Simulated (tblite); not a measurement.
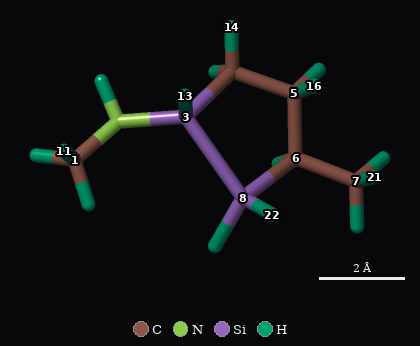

**Figure 1.** The structure as given in the input (stick view, seen at a tilt; atoms are numbered from 1 in the order of the input).

## Geometry relaxation, with input and output: C₅H₁₅NSi₂ (part 1 of 2)

- system: C₅H₁₅NSi₂
- method: GFN2-xTB geometry optimisation, gas phase (tblite 0.8.0)

It belongs to a series of runs on one base structure; here: constitutional isomer.

## Input file
```
{"job": {"kind": "relax", "xc": "GFN2-xTB", "basis": "xTB"}, "charge": 0, "multiplicity": 1}
C      3.511500     0.362300    -1.061600
N      2.475100    -0.563100    -0.618900
Si     1.246400    -0.194800     0.496700
C     -0.064100    -1.567200     0.562600
C     -1.469100    -0.990900     0.829200
C     -1.791900     0.134900    -0.202100
C     -3.145600     0.775000     0.086200
Si    -0.314300     1.426500    -0.199200
H      3.067000     1.246900    -1.531200
H      4.132600    -0.121800    -1.805300
H      4.142300     0.685400    -0.235700
H      2.937500    -1.427400    -0.304800
H      1.817300     0.094600     1.834500
H      0.200200    -2.287500     1.358900
H     -0.065500    -2.112400    -0.377500
H     -1.532200    -0.598400     1.859900
H     -2.213200    -1.785600     0.745000
H     -1.810900    -0.305600    -1.206800
H     -3.386100     1.549500    -0.641300
H     -3.934600     0.019400     0.057400
H     -3.175000     1.242800     1.086600
H     -0.544600     2.469000     0.835000
H     -0.087900     1.975500    -1.557400
```

The first line tells a small driver script what to run in tblite; the rest is the geometry in Å.

Launch command:
```bash
OMP_NUM_THREADS=1 python <driver script> task.json out
```

## Output
```
step      E/eV     max force
  0    -672.75009    1.922
  1    -672.84166    0.754
  2    -672.87552    0.383
  3    -672.89912    0.423
  4    -672.91148    0.420
  5    -672.92331    0.279
  6    -672.93288    0.277
  7    -672.94565    0.255
  8    -672.95497    0.207
  9    -672.96143    0.183
 10    -672.96584    0.186
 11    -672.96912    0.159
 12    -672.97171    0.107
 13    -672.97377    0.092
 14    -672.97524    0.103
 15    -672.97634    0.084
 16    -672.97733    0.075
 17    -672.97841    0.080
 18    -672.97949    0.082
 19    -672.98042    0.078
 20    -672.98121    0.058
 21    -672.98199    0.058
 22    -672.98280    0.065
 23    -672.98353    0.070
 24    -672.98403    0.042
 25    -672.98436    0.044
 26    -672.98469    0.045
 27    -672.98506    0.058
 28    -672.98544    0.051
 29    -672.98580    0.041
 30    -672.98618    0.054
 31    -672.98669    0.098
 32    -672.98746    0.121
 33    -672.98848    0.100
 34    -672.98949    0.066
 35    -672.99032    0.069
 36    -672.99114    0.088
 37    -672.99204    0.106
 38    -672.99285    0.075
 39    -672.99354    0.055
 40    -672.99422    0.059
 41    -672.99505    0.074
 42    -672.99595    0.073
 43    -672.99641    0.094
 44    -672.99690    0.057
 45    -672.99721    0.042
 46    -672.99772    0.035
 47    -672.99798    0.029
 48    -672.99827    0.031
 49    -672.99844    0.031
 50    -672.99864    0.030
 51    -672.99886    0.035
 52    -672.99907    0.026
 53    -672.99920    0.027
 54    -672.99927    0.022
 55    -672.99933    0.017
 56    -672.99940    0.018
 57    -672.99948    0.017
 58    -672.99953    0.014
 59    -672.99957    0.012
 60    -672.99961    0.012
 61    -672.99964    0.013
 62    -672.99968    0.012
 63    -672.99972    0.015
 64    -672.99976    0.015
 65    -672.99979    0.013
 66    -672.99983    0.012
 67    -672.99987    0.014
 68    -672.99991    0.013
 69    -672.99994    0.011
 70    -672.99996    0.012
 71    -672.99999    0.012
 72    -673.00003    0.013
 73    -673.00008    0.017
 74    -673.00013    0.014
 75    -673.00018    0.014
 76    -673.00021    0.015
 77    -673.00025    0.017
 78    -673.00029    0.014
 79    -673.00032    0.011
 80    -673.00035    0.012
 81    -673.00038    0.013
 82    -673.00043    0.017
 83    -673.00048    0.019
 84    -673.00052    0.018
 85    -673.00056    0.016
 86    -673.00060    0.015
 87    -673.00064    0.015
 88    -673.00067    0.011
 89    -673.00069    0.009
```

## Trajectory as extended XYZ (Å, eV, eV/Å), 10 of the 90 frames kept, from step=0 to step=89
```
23
Properties=species:S:1:pos:R:3:forces:R:3 step=0 energy=-672.75009
C     3.5115    0.3623   -1.0616   -0.4840   0.0280   0.0210
N     2.4751   -0.5631   -0.6189    1.1940  -0.8040  -0.3080
Si    1.2464   -0.1948    0.4967   -1.1900   1.4580   0.3890
C    -0.0641   -1.5672    0.5626    0.0090  -0.3750   0.6890
C    -1.4691   -0.9909    0.8292    0.4500   0.4870  -0.4970
C    -1.7919    0.1349   -0.2021    0.5370   0.3660   0.5400
C    -3.1456    0.7750    0.0862   -0.1520   0.0030   0.3370
Si   -0.3143    1.4265   -0.1992    0.2340  -0.7780   0.2490
H     3.0670    1.2469   -1.5312   -0.1030  -0.2250   0.2550
H     4.1326   -0.1218   -1.8053    0.1270  -0.1480  -0.1380
H     4.1423    0.6854   -0.2357    0.1130   0.1310   0.0970
H     2.9375   -1.4274   -0.3048   -0.1400   0.3250  -0.5070
H     1.8173    0.0946    1.8345   -0.0630  -0.1320   0.1010
H     0.2002   -2.2875    1.3589   -0.2830   0.1430  -0.3500
H    -0.0655   -2.1124   -0.3775   -0.0840  -0.0980  -0.0530
H    -1.5322   -0.5984    1.8599    0.1060  -0.0190  -0.4200
H    -2.2132   -1.7856    0.7450   -0.0380  -0.0230  -0.0230
H    -1.8109   -0.3056   -1.2068   -0.1170  -0.0920   0.1640
H    -3.3861    1.5495   -0.6413    0.0590  -0.0780  -0.0100
H    -3.9346    0.0194    0.0574   -0.0120   0.0760  -0.0090
H    -3.1750    1.2428    1.0866    0.1390  -0.2430  -0.4190
H    -0.5446    2.4690    0.8350   -0.0670  -0.1020  -0.3990
H    -0.0879    1.9755   -1.5574   -0.2350   0.1000   0.2900
23
Properties=species:S:1:pos:R:3:forces:R:3 step=10 energy=-672.96584
C     3.5004    0.3486   -1.0412   -0.0460  -0.0520   0.0310
N     2.5094   -0.5968   -0.5791   -0.0830  -0.0120   0.0720
Si    1.2468   -0.1569    0.5200   -0.0050   0.0480   0.0080
C    -0.0419   -1.5666    0.5735    0.0170   0.0080  -0.0130
C    -1.4258   -0.9603    0.8038   -0.0270  -0.0380  -0.0410
C    -1.7633    0.1509   -0.1945    0.0560   0.0180  -0.0400
C    -3.1291    0.7665    0.0996    0.0780  -0.0230  -0.0620
Si   -0.2995    1.3937   -0.1974    0.0310   0.1720  -0.0640
H     2.9846    1.2056   -1.4714    0.0280   0.0110   0.0190
H     4.1203   -0.1199   -1.8066   -0.0260   0.0670  -0.0340
H     4.1581    0.7084   -0.2406   -0.0250  -0.0100  -0.0040
H     2.9329   -1.4977   -0.4071   -0.0090  -0.0430  -0.0290
H     1.7711    0.0767    1.8890   -0.0250  -0.0040   0.0200
H     0.1509   -2.2946    1.3578    0.0620  -0.0670   0.0340
H    -0.0435   -2.1112   -0.3722    0.0010  -0.0080  -0.0030
H    -1.4785   -0.5582    1.8225   -0.0120  -0.0480  -0.0720
H    -2.1823   -1.7463    0.7109   -0.0340  -0.0300   0.1500
H    -1.8232   -0.3140   -1.1875    0.0250   0.0310   0.0220
H    -3.3561    1.5283   -0.6433   -0.0350   0.0350   0.0480
H    -3.9156    0.0110    0.0599    0.0310   0.0140   0.0330
H    -3.1472    1.2270    1.0868    0.0240  -0.0180  -0.0530
H    -0.5898    2.4925    0.7406   -0.0070  -0.0400  -0.0160
H    -0.1836    2.0403   -1.5134   -0.0220  -0.0110  -0.0070
23
Properties=species:S:1:pos:R:3:forces:R:3 step=20 energy=-672.98121
C     3.4797    0.3441   -1.0287   -0.0330  -0.0110   0.0170
N     2.4922   -0.6016   -0.5631   -0.0210  -0.0050  -0.0250
Si    1.2361   -0.1470    0.5313    0.0160  -0.0500   0.0220
C    -0.0350   -1.5736    0.5728    0.0280   0.0040   0.0000
C    -1.4177   -0.9635    0.7998    0.0280   0.0020  -0.0130
C    -1.7430    0.1474   -0.2082    0.0270   0.0030  -0.0040
C    -3.1043    0.7655    0.0919    0.0190  -0.0230  -0.0120
Si   -0.2936    1.4083   -0.2156    0.0150   0.0360   0.0010
H     2.9587    1.2113   -1.4335    0.0340   0.0070   0.0320
H     4.0851   -0.1038   -1.8184   -0.0330   0.0340   0.0170
H     4.1485    0.6891   -0.2305   -0.0010  -0.0220  -0.0310
H     2.8964   -1.5189   -0.4336   -0.0190   0.0280   0.0010
H     1.7397    0.0788    1.9112   -0.0140   0.0140  -0.0140
H     0.1726   -2.3065    1.3525   -0.0220   0.0200   0.0120
H    -0.0288   -2.1174   -0.3738   -0.0220   0.0240  -0.0030
H    -1.4608   -0.5462    1.8116    0.0170   0.0030  -0.0180
H    -2.1842   -1.7450    0.7471    0.0020   0.0110  -0.0180
H    -1.7926   -0.3085   -1.2046   -0.0320  -0.0410   0.0260
H    -3.3533    1.5355   -0.6358    0.0310  -0.0120   0.0030
H    -3.8863    0.0062    0.0633   -0.0220   0.0190   0.0290
H    -3.1042    1.2211    1.0812   -0.0150  -0.0200  -0.0250
H    -0.6030    2.4955    0.7269    0.0050   0.0020  -0.0030
H    -0.2069    2.0563   -1.5335    0.0120  -0.0210   0.0070
23
Properties=species:S:1:pos:R:3:forces:R:3 step=30 energy=-672.98618
C     3.4628    0.3472   -1.0227   -0.0050  -0.0020   0.0170
N     2.4678   -0.5983   -0.5751    0.0040   0.0080   0.0000
Si    1.2318   -0.1440    0.5402   -0.0040  -0.0340   0.0050
C    -0.0294   -1.5767    0.5745   -0.0070   0.0000   0.0080
C    -1.4079   -0.9620    0.8001    0.0030  -0.0030   0.0140
C    -1.7330    0.1397   -0.2151    0.0050  -0.0060   0.0180
C    -3.0906    0.7613    0.0882   -0.0050  -0.0050  -0.0060
Si   -0.2907    1.4100   -0.2231    0.0270  -0.0460   0.0090
H     2.9554    1.2406   -1.3852    0.0040  -0.0150   0.0310
H     4.0468   -0.0803   -1.8390   -0.0150   0.0250   0.0160
H     4.1473    0.6482   -0.2212    0.0370  -0.0070  -0.0310
H     2.8697   -1.5171   -0.4475   -0.0060   0.0210  -0.0210
H     1.7259    0.0924    1.9221    0.0060  -0.0090  -0.0310
H     0.1690   -2.3115    1.3550    0.0080   0.0150  -0.0140
H    -0.0281   -2.1140   -0.3758    0.0160   0.0050   0.0130
H    -1.4418   -0.5364    1.8078   -0.0200   0.0010   0.0130
H    -2.1791   -1.7389    0.7525    0.0030  -0.0020   0.0120
H    -1.7903   -0.3335   -1.2028   -0.0040   0.0260   0.0020
H    -3.3308    1.5301   -0.6428   -0.0220   0.0040   0.0090
H    -3.8795    0.0091    0.0692   -0.0140   0.0050  -0.0110
H    -3.0856    1.2177    1.0769   -0.0040   0.0110  -0.0250
H    -0.6007    2.4980    0.7182   -0.0100   0.0040  -0.0180
H    -0.1938    2.0452   -1.5444    0.0040   0.0030  -0.0100
23
Properties=species:S:1:pos:R:3:forces:R:3 step=40 energy=-672.99422
C     3.4561    0.3651   -1.0037    0.0120  -0.0150  -0.0020
N     2.4547   -0.5865   -0.5880   -0.0020   0.0130   0.0360
Si    1.2366   -0.1546    0.5535   -0.0270   0.0140   0.0110
C    -0.0283   -1.5825    0.5950   -0.0320   0.0260  -0.0110
C    -1.4087   -0.9650    0.8171   -0.0060   0.0070   0.0110
C    -1.7350    0.1281   -0.2109    0.0060  -0.0240   0.0120
C    -3.0906    0.7656    0.0766    0.0110  -0.0200   0.0030
Si   -0.2819    1.3873   -0.2385    0.0140  -0.0290   0.0200
H     2.9614    1.3090   -1.2316    0.0290  -0.0380   0.0060
H     3.9634    0.0024   -1.8985   -0.0010   0.0400  -0.0190
H     4.2112    0.5557   -0.2318   -0.0070  -0.0130  -0.0050
H     2.8372   -1.5195   -0.5219    0.0110   0.0200  -0.0130
H     1.7484    0.0942    1.9247    0.0040  -0.0280  -0.0120
H     0.1688   -2.3240    1.3705   -0.0100   0.0440  -0.0380
H    -0.0228   -2.1076   -0.3623   -0.0110  -0.0350   0.0340
H    -1.4448   -0.5305    1.8211    0.0060   0.0140   0.0060
H    -2.1785   -1.7449    0.7831    0.0080   0.0150  -0.0280
H    -1.7964   -0.3557   -1.1927    0.0040   0.0050  -0.0060
H    -3.3225    1.5248   -0.6681    0.0070  -0.0130   0.0190
H    -3.8873    0.0213    0.0633    0.0040  -0.0080  -0.0010
H    -3.0899    1.2391    1.0572    0.0100   0.0020  -0.0190
H    -0.6063    2.5021    0.6607   -0.0100   0.0370   0.0400
H    -0.1496    2.0030   -1.5650   -0.0190  -0.0140  -0.0450
```

Timing: the GFN2-xTB geometry optimisation behind this (23 atoms in its input) needed 1.5 s of wall time on one thread of Arm Neoverse N1, with a peak memory of 0.18 GiB. The host was shared with other jobs, which can slow a run.
